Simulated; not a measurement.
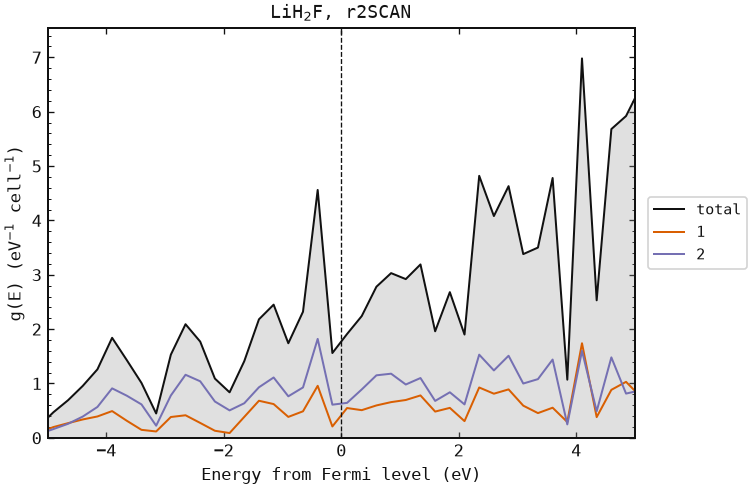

Density of states. Energies are counted from the Fermi level. The partial curves are projected on Löwdin-orthogonalised atomic shells; they sum to less than the total at higher energies, where shells without a projector contribute.

Structure: LiH₂F, space group I-4 (No. 82), 16 atoms in the cell, a structure borrowed from another compound; a = 5.13 Å, b = 5.13 Å, c = 6.37 Å, α = 66.25°, β = 66.25°, γ = 90.00°.

Method: DFT with r2SCAN, PAW plane waves, no spin polarisation, 6×6×5 k mesh, 500 eV cutoff.

The numbered curves are projections. Which is which? The candidates: H 1s, Li 2s.

Answer. 1 is Li 2s; 2 is H 1s.

Metal or insulator, and how many states lie at the Fermi level?

Answer. It is a metal. The density of states at the Fermi level is about 1.7 per eV and cell (mean within 0.25 eV), or 0.11 per atom.

The structure was built from a prototype or by substitution, so it need not be a known phase. The atoms aren't at rest in this cell (largest force 5.3 eV/Å), so the relaxed material can differ. The cell is at 20 GPa in this functional.

Timing: the run behind this (16 atoms in its input) took 5 min (wall time) on one thread (processor not recorded). The program was a development build.
